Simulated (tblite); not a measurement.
## Geometry relaxation, with input and output: C4H13AlFN (part 1 of 2)

- system: C4H13AlFN
- method: GFN2-xTB geometry optimisation, gas phase (tblite 0.8.0)

It belongs to a series of runs on one base structure; here: H on Al replaced by CH2F.

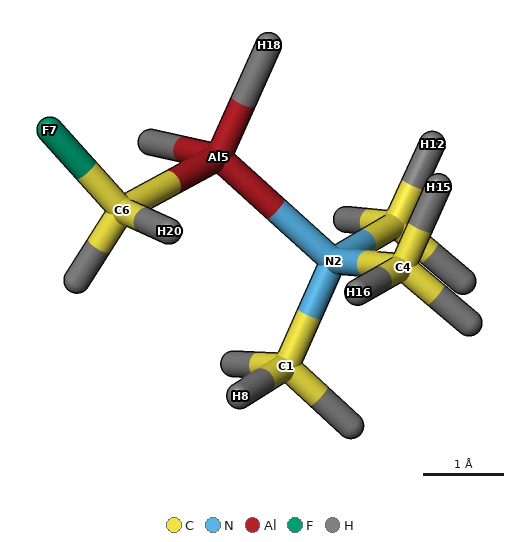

*The starting structure (stick view, seen at a tilt; atoms are numbered from 1 in the order of the input). Sticks mark near contacts.*

Bond lengths as drawn: Al–C 1.99 Å, Al–H 1.59 to 1.60 Å, Al–N 1.96 Å, C–F 1.38 Å, C–H 1.10 to 1.13 Å and C–N 1.47 to 1.48 Å.

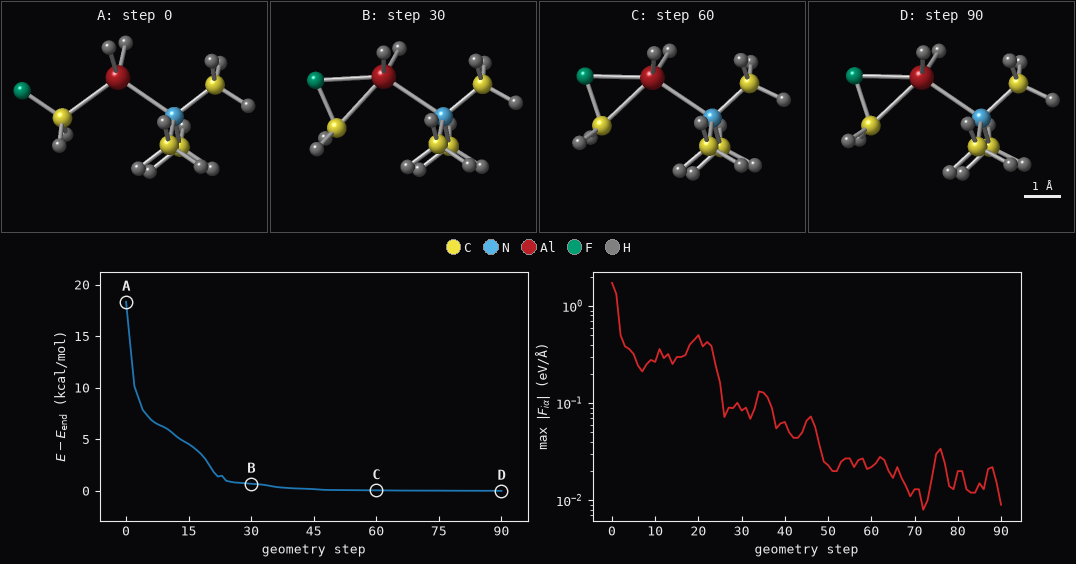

*Frames of the relaxation (ball-and-stick view, seen at a tilt) above the curves, on which the letters mark them (steps are counted from 0).*

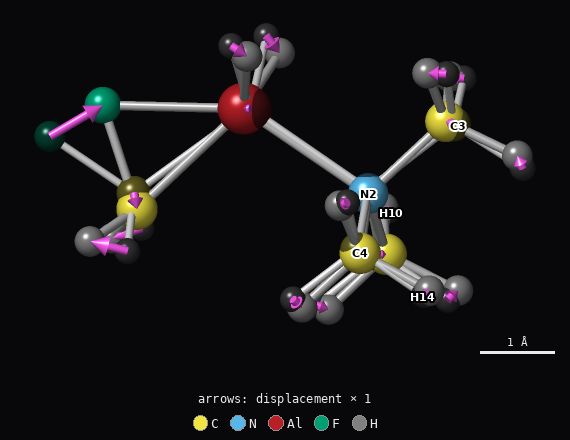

*Start (faint) and end (solid) with the displacements as pink arrows, at true length (ball-and-stick view, seen at a tilt). The two geometries are laid on each other by the best rigid fit.*

The atom that moves furthest after the best rigid fit is F7 (0.84 Å). By element the largest moves are F 0.84 Å, H 0.53 Å, C 0.23 Å, Al 0.10 Å, N 0.05 Å. Among the contacts that change: Al5–F7 2.777 → 1.942 Å, N2–Al5 1.962 → 2.070 Å, C6–F7 1.384 → 1.490 Å, Al5–H17 1.595 → 1.563 Å. New bonds form: Al5–F7 (2.78 → 1.94 Å). Among the angles that change: Al5–C6–F7 109.4° → 65.3°, Al5–C6–H20 110.1° → 126.8°, Al5–C6–H19 110.1° → 125.7°. Over 90 geometry steps the energy falls by 18.3 kcal/mol. The largest force component goes from 1.7 to 0.009 eV/Å. (Atoms are counted from 1 in the order of the input.)

The input that produced these results follows, with the program's output.

### The input
```
{"job": {"kind": "relax", "xc": "GFN2-xTB", "basis": "xTB"}, "charge": 0, "multiplicity": 1}
C     -0.356500     0.416900    -1.423900
N     -0.628800    -0.104000    -0.078200
C     -1.603500    -1.206100    -0.144900
C     -1.153500     0.977700     0.781900
Al     1.030700    -0.801700     0.701700
C      2.454700     0.589300     0.645200
F      3.558100     0.145600     1.353200
H      0.370700     1.264200    -1.388400
H     -1.296600     0.799200    -1.886300
H      0.042700    -0.373000    -2.084000
H     -2.576900    -0.843200    -0.580000
H     -1.831800    -1.624300     0.862400
H     -1.246900    -2.029100    -0.783400
H     -2.103000     1.371900     0.380100
H     -1.355100     0.607800     1.822900
H     -0.434900     1.816200     0.873600
H      1.511700    -2.066100    -0.144000
H      0.772400    -1.245300     2.207100
H      2.753100     0.785300    -0.398300
H      2.088300     1.529500     1.110600
```

The first line tells a small driver script what to run in tblite; the rest is the geometry in Å.

Command:
```bash
OMP_NUM_THREADS=1 python <driver script> task.json out
```

### Log
```
step      E/eV     max force
  0    -650.58051    2.441
  1    -650.76059    1.791
  2    -650.93583    0.554
  3    -650.98602    0.539
  4    -651.03552    0.469
  5    -651.05697    0.391
  6    -651.07718    0.315
  7    -651.09022    0.234
  8    -651.09936    0.255
  9    -651.10665    0.286
 10    -651.11668    0.288
 11    -651.13046    0.411
 12    -651.14581    0.345
 13    -651.15865    0.400
 14    -651.16899    0.314
 15    -651.17874    0.343
 16    -651.19089    0.351
 17    -651.20529    0.402
 18    -651.22129    0.544
 19    -651.24200    0.519
 20    -651.26899    0.572
 21    -651.29649    0.450
 22    -651.31572    0.466
 23    -651.31258    0.435
 24    -651.33357    0.272
 25    -651.33755    0.187
 26    -651.34073    0.080
 27    -651.34184    0.095
 28    -651.34332    0.095
 29    -651.34473    0.116
 30    -651.34626    0.098
 31    -651.34746    0.097
 32    -651.34873    0.083
 33    -651.35058    0.109
 34    -651.35340    0.165
 35    -651.35681    0.171
 36    -651.35973    0.161
 37    -651.36158    0.106
 38    -651.36292    0.073
 39    -651.36420    0.079
 40    -651.36526    0.085
 41    -651.36602    0.060
 42    -651.36662    0.053
 43    -651.36717    0.053
 44    -651.36782    0.058
 45    -651.36872    0.068
 46    -651.37000    0.077
 47    -651.37131    0.065
 48    -651.37206    0.044
 49    -651.37236    0.032
 50    -651.37249    0.029
 51    -651.37261    0.024
 52    -651.37278    0.026
 53    -651.37294    0.026
 54    -651.37308    0.031
 55    -651.37323    0.030
 56    -651.37338    0.025
 57    -651.37353    0.030
 58    -651.37366    0.030
 59    -651.37376    0.023
 60    -651.37387    0.024
 61    -651.37400    0.029
 62    -651.37414    0.033
 63    -651.37428    0.029
 64    -651.37445    0.025
 65    -651.37463    0.022
 66    -651.37477    0.025
 67    -651.37485    0.018
 68    -651.37490    0.015
 69    -651.37495    0.012
 70    -651.37499    0.016
 71    -651.37501    0.016
 72    -651.37503    0.011
 73    -651.37506    0.012
 74    -651.37510    0.018
 75    -651.37517    0.033
 76    -651.37527    0.037
 77    -651.37535    0.027
 78    -651.37542    0.017
 79    -651.37546    0.014
 80    -651.37550    0.021
 81    -651.37555    0.022
 82    -651.37560    0.015
 83    -651.37564    0.015
 84    -651.37567    0.016
 85    -651.37569    0.016
 86    -651.37573    0.018
 87    -651.37579    0.028
 88    -651.37585    0.029
 89    -651.37590    0.020
 90    -651.37592    0.010
```

### Trajectory as extended XYZ (Å, eV, eV/Å), 11 of the 91 frames kept, from step=0 to step=90
```
20
Properties=species:S:1:pos:R:3:forces:R:3 step=0 energy=-650.58051
C    -0.3565    0.4169   -1.4239   -0.3100   0.4360  -0.3230
N    -0.6288   -0.1040   -0.0782   -0.7190   0.3010  -0.0220
C    -1.6035   -1.2061   -0.1449   -0.8450   0.1890  -0.0870
C    -1.1535    0.9777    0.7819   -0.2200  -0.0630   0.4620
Al    1.0307   -0.8017    0.7017    1.3680  -1.7340   1.0400
C     2.4547    0.5893    0.6452   -1.2010   0.2480  -0.3900
F     3.5581    0.1456    1.3532    0.1010   0.1280  -0.0130
H     0.3707    1.2642   -1.3884   -0.4400  -0.7080   0.1160
H    -1.2966    0.7992   -1.8863    0.4370  -0.1710   0.2010
H     0.0427   -0.3730   -2.0840   -0.0340   0.2470   0.4580
H    -2.5769   -0.8432   -0.5800    0.6940  -0.2220   0.3070
H    -1.8318   -1.6243    0.8624    0.4360   0.3980  -0.5990
H    -1.2469   -2.0291   -0.7834    0.1410   0.3880   0.2990
H    -2.1030    1.3719    0.3801    0.2470  -0.0930   0.0560
H    -1.3551    0.6078    1.8229    0.3080   0.0810  -0.9090
H    -0.4349    1.8162    0.8736   -0.2340  -0.5550  -0.1950
H     1.5117   -2.0661   -0.1440   -0.4970   0.2940  -0.2220
H     0.7724   -1.2453    2.2071   -0.4930   0.2620  -0.2770
H     2.7531    0.7853   -0.3983    0.5270   0.3870   0.2070
H     2.0883    1.5295    1.1106    0.7350   0.1870  -0.1090
20
Properties=species:S:1:pos:R:3:forces:R:3 step=9 energy=-651.10665
C    -0.3783    0.4161   -1.4116    0.0080  -0.0690   0.0970
N    -0.6441   -0.1006   -0.0745    0.0790  -0.0310   0.0280
C    -1.6131   -1.1844   -0.1491    0.1190   0.0320   0.0150
C    -1.1612    0.9626    0.7761    0.0370  -0.0370  -0.0570
Al    1.1338   -0.9227    0.7777   -0.0790  -0.0300  -0.0220
C     2.3982    0.6559    0.6011   -0.0860  -0.0140  -0.0410
F     3.4893    0.1199    1.3395   -0.2100  -0.0450  -0.0660
H     0.3471    1.2255   -1.3420    0.0080  -0.0320  -0.0390
H    -1.2947    0.7900   -1.8816    0.0210  -0.0170  -0.0190
H     0.0404   -0.3853   -2.0203    0.0370   0.0460   0.0050
H    -2.5633   -0.8441   -0.5726   -0.0210  -0.0220   0.0060
H    -1.7806   -1.5740    0.8539    0.0160  -0.0530  -0.0250
H    -1.2023   -1.9781   -0.7715   -0.0200  -0.0340   0.0550
H    -2.1019    1.3655    0.3837    0.0070  -0.0110   0.0240
H    -1.3286    0.5650    1.7753    0.0380   0.0240   0.0430
H    -0.4254    1.7631    0.8310   -0.0070  -0.0040   0.0530
H     1.4211   -2.1147   -0.2298   -0.1400   0.1880   0.1630
H     0.6401   -1.2555    2.2445   -0.0040   0.0260  -0.2790
H     2.8267    0.8830   -0.3893    0.0790   0.0480   0.0580
H     2.1917    1.6233    1.0866    0.1170   0.0350   0.0010
20
Properties=species:S:1:pos:R:3:forces:R:3 step=18 energy=-651.22129
C    -0.3536    0.3919   -1.4009    0.0190  -0.0560   0.1020
N    -0.6249   -0.1110   -0.0619    0.1030  -0.0030   0.0220
C    -1.5768   -1.2098   -0.1239    0.1700   0.0770   0.0210
C    -1.1353    0.9454    0.7981    0.0390  -0.0260  -0.0960
Al    1.1504   -0.8091    0.7446   -0.4020  -0.3670   0.0000
C     2.3239    0.8115    0.5053    0.0770  -0.0660   0.0310
F     3.1307   -0.1215    1.3075   -0.3020  -0.1160  -0.0790
H     0.3743    1.2003   -1.3368   -0.1260   0.0770   0.0080
H    -1.2744    0.7402   -1.8820    0.1070  -0.0170  -0.0830
H     0.1108   -0.4043   -1.9855   -0.1490  -0.0040   0.0040
H    -2.5303   -0.8712   -0.5438    0.0030  -0.1450   0.0560
H    -1.7186   -1.6150    0.8771   -0.0550   0.0980  -0.0090
H    -1.1557   -2.0102   -0.7311   -0.0460   0.0880  -0.0550
H    -2.0844    1.3340    0.4130    0.0060   0.0470   0.1250
H    -1.2634    0.5516    1.8062   -0.0910  -0.0300  -0.0680
H    -0.3996    1.7474    0.8564   -0.0450   0.0150  -0.0820
H     1.2438   -2.0366   -0.2269    0.3200   0.1400  -0.0880
H     0.4991   -1.2373    2.1007    0.2240   0.2040   0.1490
H     2.9435    0.9796   -0.3825    0.0790   0.0360  -0.0120
H     2.3352    1.7346    1.0937    0.0680   0.0490   0.0550
20
Properties=species:S:1:pos:R:3:forces:R:3 step=27 energy=-651.34184
C    -0.3578    0.3917   -1.4081   -0.0380  -0.0010   0.0020
N    -0.6334   -0.1002   -0.0675    0.0130   0.0010  -0.0050
C    -1.5644   -1.2136   -0.1152    0.0120   0.0230   0.0000
C    -1.1396    0.9533    0.7971   -0.0180  -0.0070  -0.0340
Al    1.1299   -0.8070    0.7370   -0.0540  -0.0240  -0.0010
C     2.2829    0.8236    0.4793    0.0770  -0.0010   0.0340
F     2.9245   -0.2617    1.2767    0.0130  -0.0290  -0.0140
H     0.3519    1.2159   -1.3460   -0.0350  -0.0030   0.0000
H    -1.2633    0.7283   -1.9204   -0.0660  -0.0120   0.0110
H     0.1056   -0.4108   -1.9830   -0.0080   0.0110   0.0160
H    -2.5354   -0.9166   -0.5236   -0.0160   0.0100  -0.0030
H    -1.7017   -1.6076    0.8907    0.0350   0.0130   0.0040
H    -1.1421   -2.0060   -0.7313    0.0220   0.0230   0.0190
H    -2.0958    1.3526    0.4463   -0.0250  -0.0080  -0.0410
H    -1.2657    0.5486    1.8011    0.0010   0.0050  -0.0130
H    -0.4059    1.7575    0.8462   -0.0170  -0.0130  -0.0240
H     1.3696   -1.9644   -0.2877    0.0290   0.0200   0.0320
H     0.5685   -1.1329    2.1590    0.0070  -0.0130  -0.0250
H     2.9835    0.9604   -0.3492    0.0480  -0.0180  -0.0490
H     2.3836    1.6996    1.1259    0.0210   0.0240   0.0900
```

The GFN2-xTB geometry optimisation behind this (20 atoms in its input) took 1.1 s of wall time on one thread of Arm Neoverse N1, with a peak memory of 0.18 GiB. The host was shared with other jobs.
